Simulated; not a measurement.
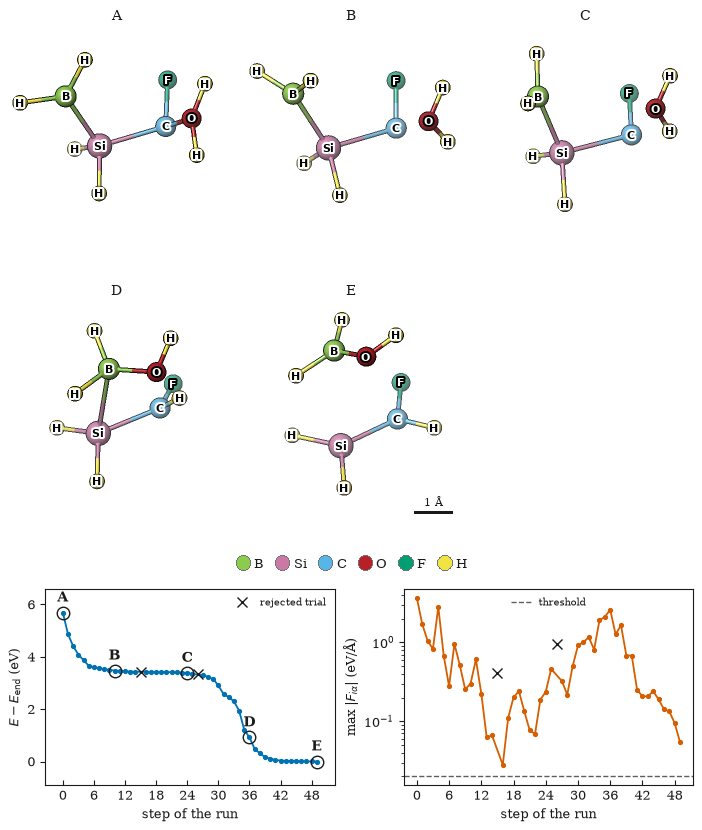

Frames of a relaxation of CH6BFOSi, marked on the history of the run. A ball-and-stick model, seen at a tilt.

The run was meant to prepare an end point of a later path (hydrogen shift) calculation, from a guessed geometry; whether the relaxed structure still is that end point isn't judged here.

Theory: RKS BLYP/def2-SVP.

Input file:
```yaml
crystal:
  periodic: [false, false, false]
  atoms:
    - { symbol: B, position_ang: [-0.615, 0.9984, 1.4576] }
    - { symbol: Si, position_ang: [-0.7917, 0.2334, -0.3156] }
    - { symbol: C, position_ang: [0.8507, -0.431, -0.8469] }
    - { symbol: O, position_ang: [1.3991, -1.3818, 0.0824] }
    - { symbol: F, position_ang: [1.7935, 0.601, -0.8899] }
    - { symbol: H, position_ang: [-1.6211, 1.538, 1.9428] }
    - { symbol: H, position_ang: [0.3963, 1.0564, 2.0223] }
    - { symbol: H, position_ang: [-1.7248, -0.8462, -0.2854] }
    - { symbol: H, position_ang: [-1.2257, 1.2661, -1.2424] }
    - { symbol: H, position_ang: [2.29428, -1.0408, 0.33234] }
    - { symbol: H, position_ang: [0.7972, -2.2192, -0.0761] }
basis:
  gaussian: { orbitals: def2-SVP }
hamiltonian:
  xc: blyp
relax:
  f_tol: 0.02
  max_steps: 50
```

Launched with:
```bash
dft run input.yaml --threads 2 --pin off --max-ram 3072MiB --backend cpu --events-out ev --progress --plain --runs-dir out
```

> Describe the path.

The relaxation stopped without meeting its thresholds, so the last structure isn't shown to be converged. It used up its limit of 50 steps. The energy falls by 5.690 eV in 47 accepted moves (49 points after the start). The largest force component goes from 3.7 to 0.054 eV/Å. The line search rejected the trial steps at points 15, 26 of the run, counted from 0. H6 moves most after the best rigid fit: 2.84 Å. By element the largest moves are H 2.84 Å, O 2.56 Å, F 1.26 Å, B 1.24 Å, C 0.87 Å, Si 0.81 Å. Near-neighbour distances that change, for instance: O4–H11 1.043 → 4.189 Å, C3–O4 1.438 → 4.164 Å, B1–O4 3.408 → 1.364 Å, B1–Si2 1.939 → 3.322 Å. New bonds form, among them: B1–O4 (3.41 → 1.36 Å), C3–H11 (1.95 → 1.11 Å). Bonds break, among them: B1–Si2 (1.94 → 3.32 Å), C3–O4 (1.44 → 4.16 Å), O4–H11 (1.04 → 4.19 Å). Among the angles between lasting bonds that change: Si2–C3–F5 110.0° → 124.5°, C3–Si2–H9 109.7° → 122.0°, C3–Si2–H8 108.4° → 117.2°. From step 0 to 10: H6 moves most (1.07 Å), energy −2.218 eV. From step 10 to 24: H6 moves most (1.25 Å), energy −0.088 eV. From step 24 to 36: B1 moves most (1.10 Å), energy −2.463 eV. From step 36 to 49: H11 moves most (1.30 Å), energy −0.921 eV.

```
step  E − E(0), eV  largest force component, eV/Å      note
   0        0.0000                         3.6880          
   1       -0.8210                         1.7162          
   2       -1.2840                         1.0510          
   3       -1.6027                         0.8263          
   4       -1.8206                         2.8118          
   5       -2.0312                         0.6810          
   6       -2.0925                         0.2790          
   7       -2.1211                         0.9559          
   8       -2.1658                         0.5142          
   9       -2.1919                         0.2550          
  10       -2.2179                         0.2996          
  12       -2.2455                         0.2245          
  14       -2.2607                         0.0661          
  16       -2.2667                         0.0280          
  18       -2.2710                         0.2011          
  20       -2.2731                         0.1340          
  22       -2.2838                         0.0689          
  24       -2.3061                         0.2363          
  26       -2.3330                         0.9580  rejected
  28       -2.4558                         0.2173          
  31       -3.1126                         1.0047          
  33       -3.3903                         0.8113          
  35       -4.4791                         2.1026          
  37       -5.2073                         1.2612          
  39       -5.5204                         0.6811          
  41       -5.6303                         0.2502          
  43       -5.6669                         0.2070          
  45       -5.6801                         0.1894          
  47       -5.6869                         0.1331          
  49       -5.6898                         0.0540
```

Run time: the BLYP/def2-SVP relaxation behind this (11 atoms in its input) lasted 1.7 min of wall time on 2 threads of Intel Xeon Platinum 8488C (Sapphire Rapids), with a peak memory of 0.22 GiB. The host was shared with other jobs. The program was a development build.
